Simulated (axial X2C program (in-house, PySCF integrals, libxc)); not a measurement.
**Run report: HsMg, relativistic diatomic calculation**

System: HsMg, single determinant with Ω = 3.
Method: PBE0, two-component X2C with atomic mean-field Coulomb and Gaunt terms, Hs dyall-cv3z, Mg dyall-cv3z (cores contracted) (axial X2C program (in-house, PySCF integrals, libxc)).

### Input
```
{"zs": [108, 12], "q": 0, "bas": ["dyall-cv3z", "dyall-cv3z"], "levels": ["PBE0", "HF", "BP86"], "cc": true, "r0": 2.73, "thr": -2.0, "nmax": 90, "npts": 10, "nst": 2, "ntry": 6}
```

The line is the task of a batch: nuclear charges, charge, bases, the levels to run, a first guess of the distance and further settings. This report covers PBE0 with spin-orbit coupling. The log is that of the reference distance 2.885 Å, started from orbitals converged before.

Launched within a batch (the task file carries these settings):
```bash
python <driver script> task.json out
```

### Output
```
two-component X2C + atomic mean field  PBE0
basis functions 305  fitting functions 1249  grid points 5084
iter        total energy     max residual
   1     -42976.669940078     2.19e-05
   2     -42976.669940090     2.34e-05
   3     -42976.669940105     1.16e-05
   4     -42976.669940106     1.05e-05
converged
one-electron -58318.83667866  Coulomb 15843.84389164  exact exchange -167.70117354  xc functional -517.09362855  nuclear repulsion 237.71704172  atomic mean-field constant -54.59939270
```

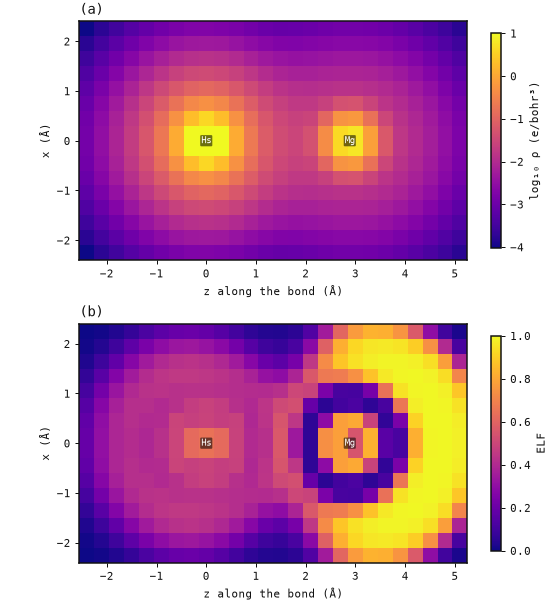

Figure 1. (a) electron density on a logarithmic scale; (b) electron localisation function, in a plane that holds the axis, at 2.88 Å, on points 0.3 Å apart (one half computed, the other mirrored); the structure near the nuclei is finer than these points.

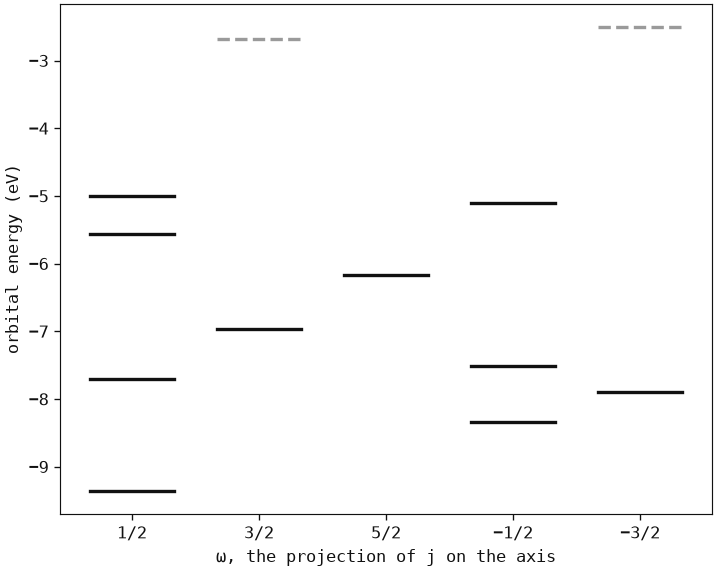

Figure 2. Orbital energies near the frontier at 2.88 Å, filled (solid) and empty (dashed). The highest filled spinor (1/2; 35 % Hs d, 35 % Mg s) lies at −5.00 eV, the lowest empty one (3/2; 94 % Hs d, 4 % Mg p) at −2.68 eV.

### What the run reported

- outcome: not converged in a step after the SCF shown
- hardware: 1 thread of INTEL XEON PLATINUM @ 2.30GHz (Emerald Rapids), 24 GiB of memory available, shared host
- wall time: 0.88 s
- peak memory: 0.73 GiB

### Diagnosis

The SCF whose log is shown converged, but a later step did not. The run therefore gave no full result.
